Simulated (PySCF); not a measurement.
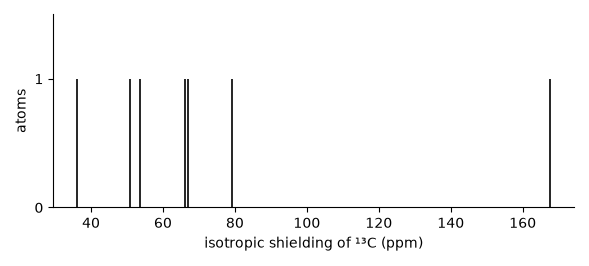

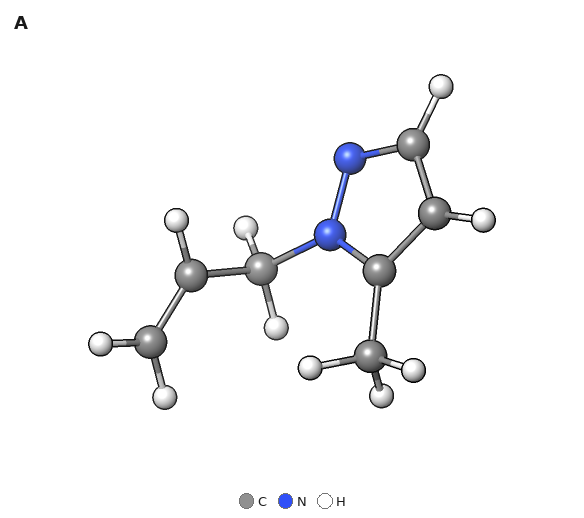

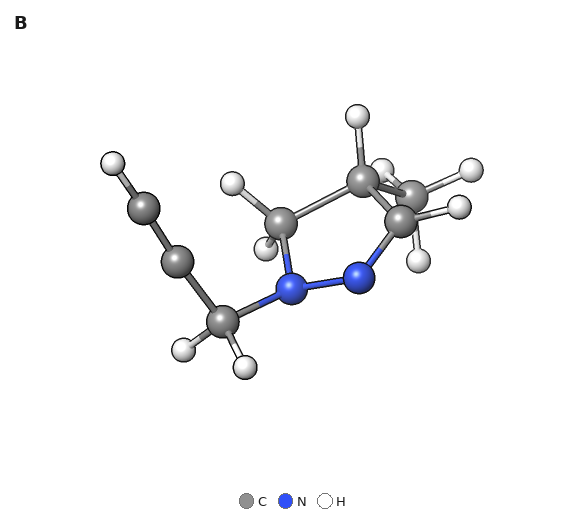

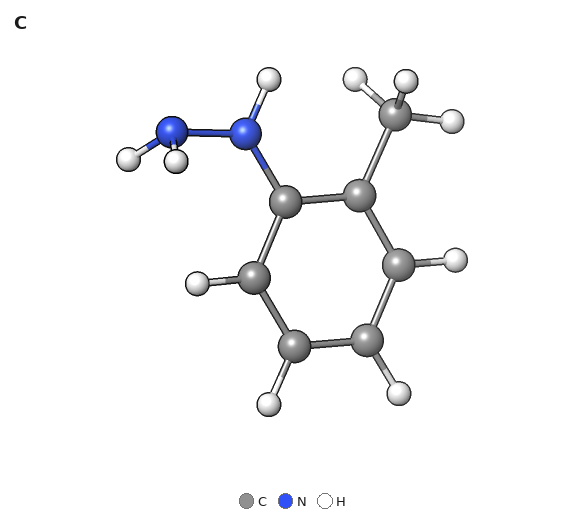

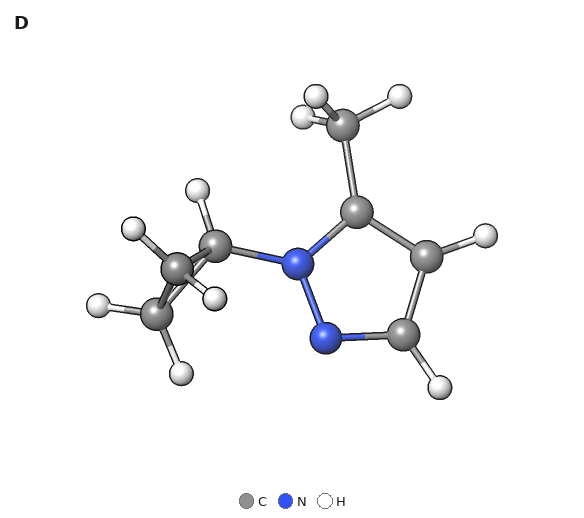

The sticks are computed shieldings of one of the molecules, for one fixed geometry (GFN2-xTB) with near-equal lines merged to their mean. Low shielding means a high chemical shift. Method: GIAO PBE0/pcSseg-1 NMR shielding, non-relativistic, gas phase (PySCF 2.14.0).

**Which molecule gives this pattern?**

C, `Cc1ccccc1NN`. Its 7 C atoms give lines at 36.1, 50.9, 53.5, 66.1, 67.0, 79.1, 167.7 ppm.

Cost: 4 timed runs behind this (PBE0/pcSseg-1 NMR shielding; inputs of 19 atoms) took 86 s to 1.8 min of wall time each, on one thread (processor not recorded).
